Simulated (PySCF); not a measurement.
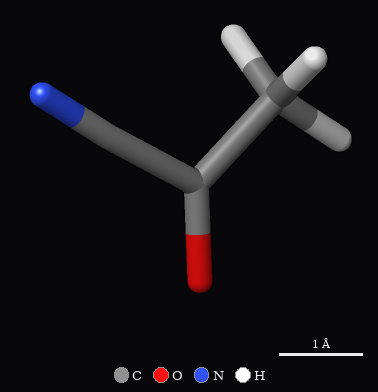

C$_{3}$H$_{3}$NO, before the relaxation. The picture is a stick view, seen at a tilt.

The start comes from GFN2-xTB. Its atoms were then displaced at random by about 0.01 Å.

Computed with PySCF, PBE0-D3(BJ)/def2-SVP geometry optimisation, gas phase.

```xyz
8

C    -0.9047   -0.2324    0.1148
C     0.3003    0.6361   -0.0372
O     0.3155    1.8399   -0.0401
C     1.5427   -0.1665   -0.1941
N     2.4372   -0.8302   -0.3213
H    -0.8240   -0.8549    0.9740
H    -1.0255   -0.8424   -0.7686
H    -1.7863    0.4312    0.2203
```

**Predict the outcome.**

N5 moves most after the best rigid fit: 0.11 Å. Largest moves by element: N 0.11 Å, H 0.06 Å, O 0.05 Å, C 0.05 Å. Near-neighbour distances that change, for instance: C1–H6 1.064 → 1.102 Å, C4–N5 1.121 → 1.158 Å, C1–H7 1.080 → 1.102 Å, C1–H8 1.108 → 1.097 Å. Bond angles that change, for instance: C1–C2–C4 111.8° → 115.1°, C2–C4–N5 176.3° → 179.4°, H6–C1–H7 109.8° → 106.9°. Over 11 geometry steps the energy falls by 0.147 eV. Cost: 20 s on 1 thread of Arm Neoverse V2, with other jobs on the host.

The structure at the end:

```xyz
8

C    -0.9437   -0.2093    0.1112
C     0.3008    0.6072   -0.0429
O     0.3505    1.8074   -0.0506
C     1.5509   -0.1758   -0.1966
N     2.5325   -0.7775   -0.3167
H    -0.8489   -0.8787    0.9808
H    -1.0821   -0.8510   -0.7735
H    -1.8049    0.4584    0.2359
```

The end point in the same view:

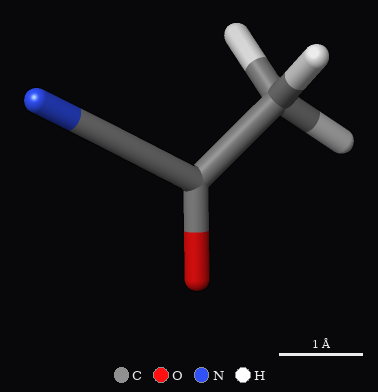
